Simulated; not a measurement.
Nudged elastic band of Al18W (part 2 of 2)

Continued. System: Al18W (slab, 19 atoms in the cell). Method: DFT PBE-D3(BJ), scalar-relativistic, plane waves, PAW, PAW set soft_1, no spin polarisation; cutoff 420 eV, 4×3×1 k-mesh, Gaussian smearing of 0.1 eV. The input holds or restrains some coordinates. It belongs to a series of runs on one base structure; here: band between the two ends.

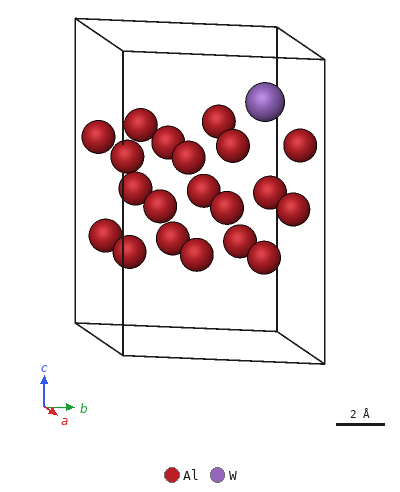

The structure as given in the input (spheres-only view of the cell of the calculation, with the vacuum cut short, seen slightly off an axis). An atom can appear more than once, as a periodic image.

Output, continued
```
--- NEB band (9 images, 10 band iterations, 577 SCF iterations) ---
  forward barrier  = 0.353634 eV
  backward barrier = 0.353322 eV
  lagrangian_above_aufbau_ev (what the smearing adds, to first order; not taken off the barriers): saddle image -0.029349 eV, end points -0.030677 and -0.030405 eV
  climbing image's point = of an order that was not read
  energies are F+E_penalty+E_count in eV, relative to image 0
  image     s (Å)  Δ vs image 0  max|band force component| (eV/Å)
      0    0.0000      0.000000                                 —
      1    0.6732      0.033901                          7.922e-3
      2    1.3457      0.233546                          2.391e-3
      3    2.0179      0.229198                          1.634e-2
  *   4    2.6899      0.353634                          1.551e-2
      5    3.3882      0.198800                          1.475e-2
      6    4.0864      0.159988                          4.795e-3
      7    4.7846      0.042767                          1.995e-3
      8    5.4828      0.000312                                 —
  climbing-image geometry (image 4):
  cell:  # Å, volume = 753.2847 Å³
    - [5.727565, 0.0, 0.0]
    - [4.295674, 7.440325, 0.0]
    - [0.0, 0.0, 17.676537]
  atoms:
    - { symbol: Al, position: [0.16666668, 0.11111110499999999, 0.056572185] }
    - { symbol: Al, position: [0.666666675, 0.11111110499999999, 0.056572185] }
    - { symbol: Al, position: [0.16666667000000013, 0.4444444249999999, 0.056572185] }
    - { symbol: Al, position: [0.6666666650000003, 0.4444444249999999, 0.056572185] }
    - { symbol: Al, position: [0.1666666600000002, 0.7777777949999999, 0.056572185] }
    - { symbol: Al, position: [0.6666666550000001, 0.7777777949999999, 0.056572185] }
    - { symbol: Al, position: [-0.17537100928588614, 0.22325106209037507, 0.1919629647622115] }
    - { symbol: Al, position: [0.32102620823901534, 0.22887234393169775, 0.1844501605390059] }
    - { symbol: Al, position: [-0.17426103712577504, 0.5528546567067443, 0.19856014373864445] }
    - { symbol: Al, position: [0.33500095496100996, 0.5535306868033272, 0.19621435388587333] }
    - { symbol: Al, position: [-0.14640963762603, 0.8794024326131353, 0.18389682088018247] }
    - { symbol: Al, position: [0.3334197037180546, 0.8849300402376459, 0.18426750242118448] }
    - { symbol: Al, position: [-0.016102032182901613, -0.0001260549709604858, 0.31878985717820435] }
    - { symbol: Al, position: [0.5269184310746313, -0.009489418721483487, 0.2978099962281789] }
    - { symbol: Al, position: [-0.04784514785050975, 0.3291323248232975, 0.33651651237009694] }
    - { symbol: Al, position: [0.45619981850700186, 0.31899842472851797, 0.3316992746927384] }
    - { symbol: Al, position: [0.0065567751973306665, 0.6577881394831941, 0.3247026484018343] }
    - { symbol: Al, position: [0.4778872220014039, 0.7024920658778081, 0.34544597186044923] }
    - { symbol: W, position: [0.27689837316403554, 1.0350924082171908, 0.4124611069814974] }
```

The last band as extended XYZ (Å, eV, eV/Å)
```
19
Lattice="5.7276 0.0000 0.0000 4.2957 7.4403 0.0000 0.0000 0.0000 17.6765" Properties=species:S:1:pos:R:3:forces:R:3 image=0 energy=-20056.96618
Al    1.4319    0.8267    1.0000    0.0819   0.0262  -0.0516
Al    4.2957    0.8267    1.0000   -0.1080  -0.0083   0.0078
Al    2.8638    3.3068    1.0000    0.1014  -0.0417   0.0638
Al    5.7276    3.3068    1.0000   -0.1114   0.0795  -0.0361
Al    4.2957    5.7869    1.0000    0.0173  -0.0865  -0.0150
Al    7.1595    5.7869    1.0000    0.0153   0.0298   0.0207
Al   -0.0330    1.6793    3.2466   -0.0015  -0.0013   0.0029
Al    2.8138    1.6497    3.3097   -0.0016   0.0005   0.0003
Al    1.4533    4.1198    3.3212   -0.0001   0.0050   0.0021
Al    4.2910    4.1591    3.3453   -0.0022   0.0031  -0.0016
Al    2.7972    6.5884    3.3553    0.0005   0.0001  -0.0014
Al    5.6682    6.6161    3.3785    0.0017  -0.0010   0.0042
Al   -0.2408    0.2837    5.4837    0.0035  -0.0079   0.0029
Al    2.8010   -0.0058    5.7026   -0.0032  -0.0046   0.0088
Al    1.4451    2.3999    5.6621    0.0026  -0.0053   0.0041
Al    4.2007    2.5994    5.5630    0.0025  -0.0130  -0.0003
Al    3.3500    5.1858    6.0241   -0.0008   0.0059  -0.0015
Al    6.0929    4.7923    5.6820   -0.0017   0.0140   0.0083
W     5.2836    6.5388    7.2257    0.0037   0.0054  -0.0184
19
Lattice="5.7276 0.0000 0.0000 4.2957 7.4403 0.0000 0.0000 0.0000 17.6765" Properties=species:S:1:pos:R:3:forces:R:3 image=1 energy=-20056.93228
Al    1.4319    0.8267    1.0000    0.0762   0.0450  -0.0618
Al    4.2957    0.8267    1.0000   -0.1011   0.0365  -0.0200
Al    2.8638    3.3068    1.0000    0.0626  -0.0131   0.1997
Al    5.7276    3.3068    1.0000   -0.0754   0.1466   0.0032
Al    4.2957    5.7869    1.0000    0.0226  -0.1341  -0.1476
Al    7.1595    5.7869    1.0000   -0.0146  -0.0764  -0.0273
Al   -0.0209    1.7222    3.2429   -0.0093   0.0162  -0.0207
Al    2.7936    1.6610    3.3437   -0.0135  -0.0088   0.0042
Al    1.4482    4.1191    3.4830    0.0148   0.0004  -0.0146
Al    4.2812    4.1627    3.3853   -0.0002   0.0005   0.0041
Al    2.7842    6.5752    3.2642   -0.0090  -0.0018   0.0056
Al    5.6760    6.6040    3.3158   -0.0151  -0.0012   0.0231
Al   -0.2823    0.1958    5.3119   -0.0473   0.0891  -0.0325
Al    2.8375   -0.0833    5.5754   -0.0288  -0.0264   0.0258
Al    1.3459    2.1600    6.0475   -0.0079   0.0024  -0.0158
Al    4.1552    2.5688    5.5999   -0.0485   0.0234  -0.0076
Al    3.3015    5.1814    6.0686    0.1752   0.1072   0.1023
Al    6.0536    4.7793    5.8734    0.1232  -0.0779   0.0141
W     5.2996    6.8238    7.1825   -0.1038  -0.1275  -0.0342
19
Lattice="5.7276 0.0000 0.0000 4.2957 7.4403 0.0000 0.0000 0.0000 17.6765" Properties=species:S:1:pos:R:3:forces:R:3 image=2 energy=-20056.73263
Al    1.4319    0.8267    1.0000    0.0919   0.0489  -0.0592
Al    4.2957    0.8267    1.0000   -0.1090   0.0749  -0.0054
Al    2.8638    3.3068    1.0000    0.0841  -0.0133   0.1945
Al    5.7276    3.3068    1.0000   -0.0600   0.1302   0.0738
Al    4.2957    5.7869    1.0000    0.0376  -0.1550  -0.1416
Al    7.1595    5.7869    1.0000   -0.0371  -0.0621  -0.0633
Al   -0.0043    1.6905    3.2850    0.0002  -0.0004  -0.0007
Al    2.8166    1.6811    3.3363   -0.0021  -0.0027   0.0038
Al    1.4211    4.1170    3.5110    0.0030   0.0013  -0.0004
Al    4.2822    4.1581    3.3789   -0.0002  -0.0012   0.0004
Al    2.8020    6.5793    3.2562   -0.0017   0.0007  -0.0008
Al    5.7012    6.6079    3.2753   -0.0011   0.0009  -0.0013
Al   -0.2031    0.0337    5.3661   -0.0014   0.0018  -0.0082
Al    2.9017   -0.0311    5.5196    0.0006  -0.0027   0.0058
Al    1.3631    2.1625    6.0766   -0.0012  -0.0024   0.0025
Al    4.2476    2.5215    5.6178   -0.0016  -0.0015  -0.0012
Al    2.9561    4.9686    5.8744    0.0056   0.0026   0.0057
Al    5.8226    4.9226    5.8501    0.0046  -0.0088  -0.0012
W     5.5131    7.0630    7.2642   -0.0122  -0.0113  -0.0030
19
Lattice="5.7276 0.0000 0.0000 4.2957 7.4403 0.0000 0.0000 0.0000 17.6765" Properties=species:S:1:pos:R:3:forces:R:3 image=3 energy=-20056.73698
Al    1.4319    0.8267    1.0000    0.0565   0.0410  -0.0356
Al    4.2957    0.8267    1.0000   -0.0734   0.0965   0.0305
Al    2.8638    3.3068    1.0000    0.0450   0.0432   0.0964
Al    5.7276    3.3068    1.0000   -0.0322   0.0875   0.1201
Al    4.2957    5.7869    1.0000    0.0669  -0.1807  -0.1210
Al    7.1595    5.7869    1.0000   -0.0699  -0.0380  -0.0451
Al   -0.0098    1.6621    3.3562    0.0117  -0.0009  -0.0020
Al    2.8377    1.7291    3.2807    0.0003   0.0059   0.0140
Al    1.3649    4.1206    3.4936   -0.0009   0.0001  -0.0022
Al    4.2814    4.1640    3.4007   -0.0037   0.0103  -0.0116
Al    2.8753    6.5750    3.2687   -0.0179   0.0063  -0.0004
Al    5.7102    6.6104    3.2748   -0.0014   0.0073   0.0067
Al   -0.1534   -0.0258    5.5750   -0.0114   0.0073  -0.0121
Al    2.9528    0.0401    5.3585   -0.0088   0.0426   0.0283
Al    1.3554    2.2730    6.0011    0.0503  -0.0438  -0.0006
Al    4.2624    2.5405    5.6854    0.0668   0.0388  -0.0477
Al    2.7856    4.8853    5.7572   -0.0216  -0.0029   0.0129
Al    5.7059    5.1179    5.9532   -0.0125  -0.0399  -0.0366
W     5.8498    7.3723    7.3190   -0.0436  -0.0805   0.0062
19
Lattice="5.7276 0.0000 0.0000 4.2957 7.4403 0.0000 0.0000 0.0000 17.6765" Properties=species:S:1:pos:R:3:forces:R:3 image=4 energy=-20056.61254
Al    1.4319    0.8267    1.0000    0.0288   0.0142  -0.0587
Al    4.2957    0.8267    1.0000   -0.0376   0.0793  -0.0037
Al    2.8638    3.3068    1.0000    0.0225   0.0577   0.1030
Al    5.7276    3.3068    1.0000   -0.0374   0.0666   0.1583
Al    4.2957    5.7869    1.0000    0.1093  -0.1743  -0.1621
Al    7.1595    5.7869    1.0000   -0.0775  -0.0531  -0.0453
Al   -0.0454    1.6611    3.3932    0.0012  -0.0008   0.0077
Al    2.8219    1.7029    3.2604   -0.0011   0.0018   0.0102
Al    1.3768    4.1134    3.5099    0.0011  -0.0012   0.0032
Al    4.2965    4.1184    3.4684   -0.0018  -0.0069   0.0051
Al    2.9391    6.5430    3.2507   -0.0043  -0.0003  -0.0025
Al    5.7111    6.5842    3.2572    0.0039   0.0008  -0.0026
Al   -0.0928   -0.0009    5.6351   -0.0130   0.0094   0.0043
Al    2.9772   -0.0706    5.2642    0.0006   0.0118  -0.0099
Al    1.1398    2.4489    5.9484    0.0001  -0.0041  -0.0073
Al    3.9832    2.3735    5.8633    0.0063   0.0014  -0.0028
Al    2.8632    4.8942    5.7396   -0.0018  -0.0026  -0.0017
Al    5.7548    5.2268    6.1063   -0.0018  -0.0154   0.0034
W     6.0324    7.7014    7.2909    0.0026   0.0157   0.0012
19
Lattice="5.7276 0.0000 0.0000 4.2957 7.4403 0.0000 0.0000 0.0000 17.6765" Properties=species:S:1:pos:R:3:forces:R:3 image=5 energy=-20056.76738
Al    1.4319    0.8267    1.0000    0.0735   0.0005  -0.0689
Al    4.2957    0.8267    1.0000   -0.0288   0.0593  -0.0518
Al    2.8638    3.3068    1.0000   -0.0044   0.0061   0.1476
Al    5.7276    3.3068    1.0000   -0.0213   0.0708   0.1204
Al    4.2957    5.7869    1.0000    0.1460  -0.1402  -0.1408
Al    7.1595    5.7869    1.0000   -0.0846  -0.0470  -0.0412
Al   -0.0280    1.6660    3.3453   -0.0014  -0.0004  -0.0024
Al    2.8385    1.6609    3.2929    0.0020  -0.0122   0.0070
Al    1.4051    4.1050    3.5057    0.0027   0.0023  -0.0047
Al    4.2955    4.0742    3.5097    0.0005  -0.0136   0.0032
Al    2.9648    6.5442    3.2387    0.0061   0.0009  -0.0045
Al    5.7238    6.5612    3.2552    0.0063  -0.0042  -0.0029
Al   -0.0369    0.0630    5.5690    0.0050   0.0140  -0.0165
Al    2.9970   -0.1840    5.2788   -0.0033  -0.0220   0.0024
Al    0.8382    2.6269    5.9273   -0.0678   0.0249   0.0076
Al    3.6284    2.2341    6.0976   -0.0731  -0.0207   0.0542
Al    2.9181    4.9004    5.7302    0.0202   0.0003   0.0040
Al    5.7432    5.3007    6.1707   -0.0010   0.0060   0.0126
W     6.0729    8.0325    7.2332    0.0233   0.0752  -0.0254
19
Lattice="5.7276 0.0000 0.0000 4.2957 7.4403 0.0000 0.0000 0.0000 17.6765" Properties=species:S:1:pos:R:3:forces:R:3 image=6 energy=-20056.80619
Al    1.4319    0.8267    1.0000    0.0539  -0.0063  -0.0176
Al    4.2957    0.8267    1.0000   -0.0210   0.0312  -0.0237
Al    2.8638    3.3068    1.0000   -0.0013   0.0268   0.0807
Al    5.7276    3.3068    1.0000   -0.0415   0.0226   0.0631
Al    4.2957    5.7869    1.0000    0.0744  -0.1242   0.0006
Al    7.1595    5.7869    1.0000   -0.0626  -0.0336   0.0039
Al   -0.0592    1.6329    3.3387   -0.0076  -0.0076   0.0023
Al    2.8097    1.6389    3.3197   -0.0058  -0.0066   0.0094
Al    1.3837    4.0997    3.3808   -0.0044  -0.0017  -0.0267
Al    4.2434    4.0600    3.4334   -0.0126  -0.0046  -0.0170
Al    2.9321    6.5749    3.2751   -0.0077   0.0069   0.0102
Al    5.7152    6.5606    3.2840   -0.0001   0.0001   0.0081
Al    0.0330    0.0996    5.7069    0.0160   0.0073   0.0303
Al    2.9645   -0.1764    5.4048   -0.0075   0.0026   0.0239
Al    0.9066    2.6887    5.7597    0.0161   0.0135  -0.0381
Al    3.7323    2.3395    6.0312    0.0243   0.0241  -0.0178
Al    2.8587    4.9479    5.6550   -0.0127   0.0097  -0.0177
Al    5.6314    5.1382    5.7912   -0.0240  -0.0383  -0.0853
W     6.1791    8.4093    7.2707    0.0239   0.0780   0.0116
19
Lattice="5.7276 0.0000 0.0000 4.2957 7.4403 0.0000 0.0000 0.0000 17.6765" Properties=species:S:1:pos:R:3:forces:R:3 image=7 energy=-20056.92341
Al    1.4319    0.8267    1.0000    0.0028  -0.0312   0.0172
Al    4.2957    0.8267    1.0000   -0.0019   0.0478   0.0042
Al    2.8638    3.3068    1.0000    0.0224   0.0254  -0.0165
Al    5.7276    3.3068    1.0000   -0.1094  -0.0239   0.0337
Al    4.2957    5.7869    1.0000    0.0642  -0.0912   0.0269
Al    7.1595    5.7869    1.0000   -0.0991  -0.0034  -0.0068
Al   -0.1084    1.6209    3.3733   -0.0097  -0.0027   0.0079
Al    2.7641    1.6470    3.3512   -0.0091   0.0011   0.0065
Al    1.3547    4.1154    3.2947   -0.0054   0.0030  -0.0168
Al    4.2062    4.0821    3.3447   -0.0075   0.0038  -0.0177
Al    2.8869    6.5852    3.2985   -0.0087   0.0012   0.0047
Al    5.6960    6.5929    3.3099   -0.0030   0.0062   0.0055
Al    0.2162    0.1394    5.8946    0.0360   0.0073   0.0371
Al    3.0043   -0.1929    5.5247    0.0071  -0.0033   0.0240
Al    1.0700    2.7164    5.6031    0.0328   0.0052  -0.0306
Al    3.9803    2.4165    5.8571    0.0497   0.0142  -0.0340
Al    2.8344    4.9419    5.6215   -0.0043  -0.0013  -0.0068
Al    5.5724    5.0422    5.6062   -0.0117  -0.0203  -0.0367
W     6.4462    8.7273    7.2738    0.0548   0.0621  -0.0014
19
Lattice="5.7276 0.0000 0.0000 4.2957 7.4403 0.0000 0.0000 0.0000 17.6765" Properties=species:S:1:pos:R:3:forces:R:3 image=8 energy=-20056.96587
Al    1.4319    0.8267    1.0000    0.0202  -0.0845  -0.0132
Al    4.2957    0.8267    1.0000    0.0182   0.0323   0.0189
Al    2.8638    3.3068    1.0000    0.0820   0.0280  -0.0545
Al    5.7276    3.3068    1.0000   -0.1029  -0.0082   0.0122
Al    4.2957    5.7869    1.0000    0.1059  -0.0426   0.0663
Al    7.1595    5.7869    1.0000   -0.1118   0.0794  -0.0296
Al   -0.0609    1.6298    3.3590   -0.0037  -0.0024  -0.0035
Al    2.8114    1.6579    3.3732   -0.0003   0.0010   0.0074
Al    1.4021    4.1590    3.2483   -0.0033   0.0001  -0.0030
Al    4.2504    4.1312    3.3100    0.0013  -0.0040  -0.0017
Al    2.8888    6.6018    3.3205    0.0003   0.0042  -0.0035
Al    5.7260    6.6414    3.3493   -0.0033  -0.0021  -0.0076
Al    0.4793    0.2266    6.0346    0.0164  -0.0049  -0.0060
Al    3.2240   -0.1649    5.6765   -0.0044  -0.0059   0.0056
Al    1.2034    2.7612    5.4871   -0.0052  -0.0023  -0.0036
Al    4.2372    2.4718    5.7087   -0.0079   0.0087   0.0014
Al    2.8877    4.8866    5.6541   -0.0062   0.0036   0.0167
Al    5.6419    5.0762    5.5660   -0.0012   0.0013  -0.0021
W     6.7185    9.0125    7.2318    0.0059  -0.0017  -0.0003
```

This output came from the following input.

Input file
```yaml
crystal:
  lattice:
    - [5.727565, 0.0, 0.0]
    - [4.295674, 7.440325, 0.0]
    - [0.0, 0.0, 17.676537]
  atoms:
    - { symbol: Al, position: [0.1666667, 0.1111111, 0.0565722] }
    - { symbol: Al, position: [0.6666667, 0.1111111, 0.0565722] }
    - { symbol: Al, position: [0.1666667, 0.4444444, 0.0565722] }
    - { symbol: Al, position: [0.6666667, 0.4444444, 0.0565722] }
    - { symbol: Al, position: [0.1666667, 0.7777778, 0.0565722] }
    - { symbol: Al, position: [0.6666667, 0.7777778, 0.0565722] }
    - { symbol: Al, position: [-0.17504345, 0.22570312, 0.1836648] }
    - { symbol: Al, position: [0.32498773, 0.22172448, 0.1872345] }
    - { symbol: Al, position: [-0.16155203, 0.55371082, 0.18788912] }
    - { symbol: Al, position: [0.32994543, 0.55899461, 0.18925028] }
    - { symbol: Al, position: [-0.17574322, 0.88549547, 0.18981726] }
    - { symbol: Al, position: [0.32271954, 0.88922604, 0.19112702] }
    - { symbol: Al, position: [-0.07064613, 0.0381311, 0.31022469] }
    - { symbol: Al, position: [0.4896244, -0.00077677, 0.32260615] }
    - { symbol: Al, position: [0.01039962, 0.32254855, 0.32031786] }
    - { symbol: Al, position: [0.47139568, 0.34936424, 0.31470902] }
    - { symbol: Al, position: [0.06214739, 0.69698623, 0.34079876] }
    - { symbol: Al, position: [0.58071546, 0.64410003, 0.32144231] }
    - { symbol: W, position: [0.26336558, 0.87883219, 0.40877383] }
basis:
  ecutwfc: 420.0
kpoints:
  mp_grid: { grid: [4, 3, 1] }
hamiltonian:
  xc: pbe
  dispersion: d3bj
  pseudopotentials: { kind: paw, paw: { folder: soft_1 } }
scf:
  occupations: { method: gaussian, width: 0.1 }
  lower_state_search: "off"
neb:
  images: 7
  f_tol: 0.03
  initial_path: idpp
  max_iterations: 24
  spring: 2.0
  constraints: [{ sites: [0, 1, 2, 3, 4, 5] }]
  final_atoms:
    - { symbol: Al, position: [0.16666666, 0.11111111, 0.05657217] }
    - { symbol: Al, position: [0.66666665, 0.11111111, 0.05657217] }
    - { symbol: Al, position: [0.16666664, 0.44444445, 0.05657217] }
    - { symbol: Al, position: [0.66666663, 0.44444445, 0.05657217] }
    - { symbol: Al, position: [0.16666662, 0.77777779, 0.05657217] }
    - { symbol: Al, position: [0.66666661, 0.77777779, 0.05657217] }
    - { symbol: Al, position: [-0.17491372, 0.2190488, 0.1900235] }
    - { symbol: Al, position: [0.32373106, 0.22282213, 0.19083032] }
    - { symbol: Al, position: [-0.17443388, 0.55897898, 0.18376615] }
    - { symbol: Al, position: [0.32566744, 0.5552437, 0.18725293] }
    - { symbol: Al, position: [-0.16111599, 0.88730519, 0.18784944] }
    - { symbol: Al, position: [0.33025906, 0.89262179, 0.18947627] }
    - { symbol: Al, position: [0.06082871, 0.03046183, 0.34139075] }
    - { symbol: Al, position: [0.5795246, -0.02216733, 0.32113122] }
    - { symbol: Al, position: [-0.06823028, 0.37111765, 0.31041489] }
    - { symbol: Al, position: [0.49063611, 0.33221393, 0.32295344] }
    - { symbol: Al, position: [0.0116073, 0.65676847, 0.31986367] }
    - { symbol: Al, position: [0.47334838, 0.68225177, 0.31488093] }
    - { symbol: W, position: [0.26453984, 1.21130205, 0.40911702] }
  order_check: false
```

Launch command:
```bash
dft run input.yaml --threads 2 --pin off --max-ram 5120MiB --backend cpu --events-out ev --progress --plain --runs-dir out
```

Summary

| quantity | value |
| --- | --- |
| outcome | converged under the restraints of the input |
| highest image above the start | 0.354 eV |
| highest image above the end | 0.353 eV |
| electrons treated | 68 |
| hardware | 2 threads of Arm Neoverse V1, 24 GiB of memory available, shared host |
| wall time | 17 min (CPU time 30 min) |
| peak memory | 2 GiB |

Spin–orbit coupling is left out, which matters for W. Whether the highest image is a saddle point, and of what order, was not checked.
